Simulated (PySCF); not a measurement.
# 2-methoxy-1,3-cyclohexadiene (C7H10O): a tour of settings

Aim: see how 2-methoxy-1,3-cyclohexadiene (C7H10O) (`COC1=CCCC=C1`) answers to the choice of functional, basis, grid and SCF options, and what happens with inputs that are wrong on purpose.

Computed with PySCF 2.14.0, with density-fitted response routines of our own, on a single molecule in the gas phase. Atoms count from 0, in the outputs and in this text.

## 1. The molecule as given

18 atoms, charge 0, multiplicity 1; geometry from: GFN2-xTB.

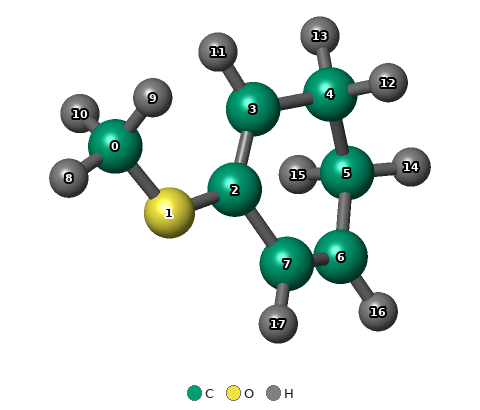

As it starts; carbon teal, oxygen yellow, hydrogen grey, atoms numbered; sticks join atoms by distance.

## 2. Shielding tensors: PBE0/pcSseg-1

What the job is given:

```
{"job": {"kind": "nmr", "xc": "PBE0", "basis": "pcSseg-1"}, "charge": 0, "multiplicity": 1}
C      2.908780     0.055961    -0.138084
O      1.793978    -0.115422    -0.973122
C      0.554071     0.015336    -0.411330
C      0.274677     0.291977     0.866000
C     -1.152960     0.465437     1.304042
C     -2.104535    -0.416295     0.497195
C     -1.775206    -0.362458    -0.964580
C     -0.525152    -0.176857    -1.374522
H      3.783792    -0.079612    -0.772039
H      2.929402     1.059023     0.301498
H      2.922702    -0.687063     0.666589
H      1.037504     0.475241     1.605042
H     -1.434655     1.518401     1.171762
H     -1.245862     0.236842     2.367320
H     -3.136743    -0.107198     0.670399
H     -2.015520    -1.458597     0.828037
H     -2.577917    -0.530997    -1.666757
H     -0.245116    -0.177402    -2.415763
```

With the program's defaults for keys left out, this is: GIAO PBE0/pcSseg-1 NMR shielding, non-relativistic, gas phase.

Started as:

```bash
OMP_NUM_THREADS=1 python probes_run.py task.json out
```

This one command runs all jobs of the session in turn.

Log:

```text
coarse grid: 14888 points
cycle   1  E = -347.3673492921  dE =  1.218e+00  |g| = 5.394e-01  |ddm| = 3.865e+00
cycle   2  E = -347.3430582701  dE =  2.429e-02  |g| = 6.697e-01  |ddm| = 1.094e+00
cycle   3  E = -347.4296221028  dE = -8.656e-02  |g| = 9.310e-02  |ddm| = 6.270e-01
cycle   4  E = -347.4308098553  dE = -1.188e-03  |g| = 4.524e-02  |ddm| = 9.426e-02
cycle   5  E = -347.4312372105  dE = -4.274e-04  |g| = 1.214e-02  |ddm| = 4.876e-02
cycle   6  E = -347.4312696941  dE = -3.248e-05  |g| = 4.842e-03  |ddm| = 1.562e-02
cycle   7  E = -347.4312756547  dE = -5.961e-06  |g| = 6.491e-04  |ddm| = 5.037e-03
final grid: 143384 points
cycle   8  E = -347.4913199742  dE = -4.296e-05  |g| = 1.204e-02  |ddm| = 4.127e-02
cycle   9  E = -347.4912873180  dE =  3.266e-05  |g| = 1.795e-02  |ddm| = 2.161e-02
cycle  10  E = -347.4913490530  dE = -6.173e-05  |g| = 2.277e-03  |ddm| = 1.416e-02
cycle  11  E = -347.4913502595  dE = -1.207e-06  |g| = 3.718e-04  |ddm| = 2.462e-03
cycle  12  E = -347.4913502853  dE = -2.583e-08  |g| = 1.791e-04  |ddm| = 4.338e-04
cycle  13  E = -347.4913502927  dE = -7.381e-09  |g| = 3.546e-05  |ddm| = 1.675e-04
cycle  14  E = -347.4913502929  dE = -2.325e-10  |g| = 1.587e-05  |ddm| = 4.216e-05
converged SCF energy = -347.4913502929

GIAO shielding tensors (ppm)
atom      isotropic    diamagn.    paramagn.     s11        s22        s33       span
  0 C      131.783     244.858    -113.075    102.094    114.318    178.935     76.841
  1 O      225.636     397.190    -171.554    114.378    269.659    292.870    178.492
  2 C       24.347     254.156    -229.808    -77.165     45.679    104.527    181.692
  3 C       92.071     259.327    -167.256     20.216     88.894    167.103    146.886
  4 C      161.577     246.325     -84.748    150.926    162.560    171.243     20.317
  5 C      160.328     247.210     -86.882    149.322    162.679    168.984     19.662
  6 C       50.642     255.715    -205.073    -55.152     49.637    157.441    212.593
  7 C       54.476     252.035    -197.559    -54.633     68.172    149.890    204.523
  8 H       27.713      27.555       0.158     23.619     26.036     33.482      9.864
  9 H       28.224      29.383      -1.160     25.150     25.904     33.617      8.467
 10 H       28.231      29.531      -1.300     25.061     25.897     33.735      8.674
 11 H       27.197      34.109      -6.912     23.605     27.613     30.372      6.767
 12 H       29.204      29.944      -0.740     24.161     28.043     35.408     11.247
 13 H       29.556      29.776      -0.220     25.070     28.220     35.378     10.308
 14 H       29.647      28.984       0.663     25.553     27.791     35.597     10.044
 15 H       29.438      29.599      -0.161     25.384     27.396     35.535     10.151
 16 H       25.563      30.484      -4.921     23.527     25.913     27.248      3.721
 17 H       25.602      31.332      -5.730     23.678     24.821     28.309      4.631
```

Wall time 44 s (1 thread of Intel Xeon at 2.70GHz, shared host); peak memory 0.83 GiB.

The references, computed at this level on geometries of the same kind, shield at (ppm): 1H TMS 31.72, 13C TMS 186.9, 17O H2O 336.1. Their shielding less the atom's gives the shift. The references are single molecules in the gas phase, so shifts against H2O, NH3, PH3, H3PO4 or CFCl3 are not on the usual liquid scales and can be off by tens of ppm. Atoms listed in one row are averaged.

```tsv
atoms	environment	σ (ppm)	δ (ppm)	δ scaled to CDCl3
C2	alkene carbon bearing oxygen	24.3	162.6	156.8
C6	alkene CH	50.6	136.3	131.1
C7	alkene CH	54.5	132.4	127.4
C3	β carbon of an enol-ether or enamine type C=C	92.1	94.9	90.7
C0	methyl carbon bonded to O	131.8	55.1	51.9
C5	allylic sp3 CH2	160.3	26.6	24.0
C4	allylic sp3 CH2	161.6	25.3	22.8
H16	hydrogen on an alkene CH	25.56	6.15	5.91
H17	hydrogen on an alkene CH	25.60	6.11	5.87
H11	hydrogen on a β carbon of an enol-ether or enamine type C=C	27.20	4.52	4.37
H8, H9, H10	hydrogen on a methyl carbon bonded to O	28.06	3.66	3.56
H12, H13	hydrogen on an allylic sp3 CH2	29.38	2.34	2.31
H14, H15	hydrogen on an allylic sp3 CH2	29.54	2.17	2.16
O1	ether oxygen	225.6	110.4	–
```

The scaled column applies a straight-line fit of computed shieldings to shifts measured in CDCl3 (root-mean-square error 0.16 ppm for H, 1.9 ppm for C).

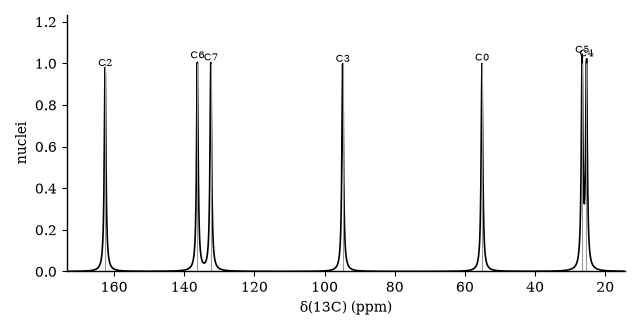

13C lines at the computed shifts, without couplings. Lines are broadened to a width of 0.55 ppm (Lorentzian).

Charges from the same density, by scheme (e):

```tsv
atoms	Mulliken	IAO	Hirshfeld	ESP fit
C0	-0.03	-0.20	-0.03	-0.11
O1	-0.49	-0.33	-0.11	-0.32
C2	0.19	0.18	0.06	0.44
C3	-0.24	-0.26	-0.09	-0.40
C4	-0.15	-0.25	-0.07	-0.02
C5	-0.17	-0.26	-0.07	-0.16
C6	-0.15	-0.14	-0.04	-0.01
C7	-0.09	-0.18	-0.07	-0.41
```

ESP fit charges:

C0 -0.11; O1 -0.32; C2 0.44; C3 -0.40; C4 -0.02; C5 -0.16; C6 -0.01; C7 -0.41; H8 0.12; H9 0.08; H10 0.08; H11 0.15; H12 0.06; H13 0.07; H14 0.07; H15 0.09; H16 0.10; H17 0.18

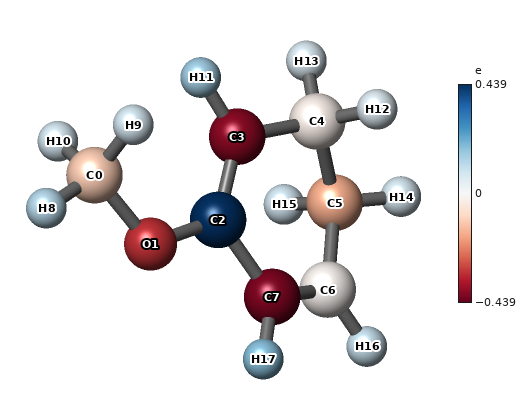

ESP fit charges, as colours on the atoms.

Mayer bond orders: C0–O1 0.92, O1–C2 1.01, C2–C3 1.73, C3–C4 1.03, C4–C5 1.06, C5–C6 1.04, C6–C7 1.86, C7–C2 1.09.

Ring of atoms C2, C3, C4, C5, C6, C7: NICS(0) 0.6, NICS(1) -1.5, NICS(1)zz 3.2 ppm (means of both faces).

## 3. Ultraviolet spectrum: PBE0/def2-SVPD

Same as in step 2 but for these lines:

```diff
@@ -1,2 +1,2 @@
-{"job": {"kind": "nmr", "xc": "PBE0", "basis": "pcSseg-1"}, "charge": 0, "multiplicity": 1}
+{"job": {"kind": "uv", "xc": "PBE0", "basis": "def2-SVPD", "nstates": 6, "ntriplets": 2}, "charge": 0, "multiplicity": 1}
 C      2.908780     0.055961    -0.138084
```

Level: TDDFT PBE0/def2-SVPD, vertical, gas phase, core orbitals frozen in the response.

Log:

```text
coarse grid: 14888 points
cycle   1  E = -347.1827970659  dE =  1.142e+00  |g| = 5.127e-01  |ddm| = 1.015e+01
cycle   2  E = -347.1559736652  dE =  2.682e-02  |g| = 6.493e-01  |ddm| = 2.698e+00
cycle   3  E = -347.2422487976  dE = -8.628e-02  |g| = 8.940e-02  |ddm| = 1.189e+00
cycle   4  E = -347.2433221772  dE = -1.073e-03  |g| = 4.703e-02  |ddm| = 2.022e-01
cycle   5  E = -347.2438069390  dE = -4.848e-04  |g| = 1.188e-02  |ddm| = 1.295e-01
cycle   6  E = -347.2438387991  dE = -3.186e-05  |g| = 4.788e-03  |ddm| = 4.024e-02
cycle   7  E = -347.2438447813  dE = -5.982e-06  |g| = 6.268e-04  |ddm| = 1.336e-02
final grid: 143384 points
cycle   8  E = -347.3026891732  dE = -5.050e-05  |g| = 1.121e-02  |ddm| = 2.481e-01
cycle   9  E = -347.3026590471  dE =  3.013e-05  |g| = 1.674e-02  |ddm| = 5.943e-02
cycle  10  E = -347.3027159918  dE = -5.694e-05  |g| = 2.167e-03  |ddm| = 3.107e-02
cycle  11  E = -347.3027171152  dE = -1.123e-06  |g| = 3.965e-04  |ddm| = 5.073e-03
cycle  12  E = -347.3027171478  dE = -3.256e-08  |g| = 1.718e-04  |ddm| = 1.404e-03
cycle  13  E = -347.3027171545  dE = -6.739e-09  |g| = 4.257e-05  |ddm| = 4.683e-04
cycle  14  E = -347.3027171549  dE = -3.899e-10  |g| = 1.474e-05  |ddm| = 1.667e-04
converged SCF energy = -347.3027171549

Static polarisability (au): isotropic 85.555, principal 62.854 87.121 106.690

Singlet excitations
state   eV       nm        f      main configurations
  1   4.6499    266.6   0.06945   H->L 0.98
  2   5.6259    220.4   0.00715   H->L+1 0.97
  3   6.0960    203.4   0.01230   H->L+2 0.92
  4   6.3174    196.3   0.04460   H-1->L 0.39, H->L+4 0.37, H->L+3 0.15
  5   6.3733    194.5   0.03607   H->L+3 0.74, H-1->L 0.19
  6   6.6276    187.1   0.07451   H->L+4 0.51, H-1->L 0.17, H->L+5 0.15

Triplet excitations (Tamm-Dancoff, eV): 2.9609 4.6467
```

Wall time 65 s (1 thread of Intel Xeon at 2.70GHz, shared host); peak memory 0.94 GiB.

Frontier orbitals and where they lie:

```tsv
orbital	eV	atoms
HOMO−3	-9.50	O1 28 %, C4 14 %, C3 14 %
HOMO−2	-8.92	C5 13 %, C4 12 %, C6 12 %
HOMO−1	-7.76	O1 26 %, C7 24 %, C6 18 %
HOMO	-5.90	C3 29 %, C2 17 %, C6 13 %
LUMO	-0.47	C6 26 %, C7 19 %, C3 16 %
LUMO+1	0.80	C0 17 %, C3 10 %, H11 7 %
LUMO+2	1.17	C0 16 %, C5 12 %, H14 10 %
```

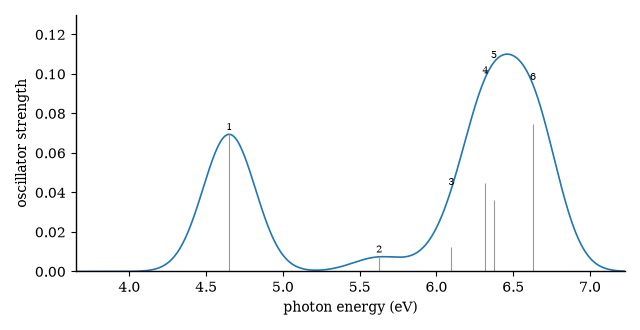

Absorption spectrum from the 6 singlet states computed; above the last one it falls off for lack of states. Lines are broadened to a width of 0.40 eV (Gaussian).

Further results of this job:

```tsv
property	computed
dipole moment (D)	1.05
polarisability (Å³)	12.68
HOMO–LUMO gap (eV)	5.42
−ε(HOMO) (eV)	5.90
```

## 4. Spin-spin couplings: X3LYP/pcX-1

Same as in step 3 but for these lines:

```diff
@@ -1,2 +1,2 @@
-{"job": {"kind": "uv", "xc": "PBE0", "basis": "def2-SVPD", "nstates": 6, "ntriplets": 2}, "charge": 0, "multiplicity": 1}
+{"job": {"kind": "j", "xc": "X3LYP", "basis": "pcX-1", "grid": 0, "scf": {"max_cycle": 63}}, "charge": 0, "multiplicity": 1}
 C      2.908780     0.055961    -0.138084
```

Level: X3LYP/pcX-1.

Log:

```text
KeyError: 'Element h (Z=1) not found in basis pcX-1 version 1'
```

Wall time 0.02 s (1 thread of Intel Xeon at 2.70GHz, shared host).

Diagnosis: The basis pcX-1 has no functions for an element of the molecule, so the input was refused before any integral. The remedy is to choose a basis that covers all elements.

(Part 1 of 2 ends here.)
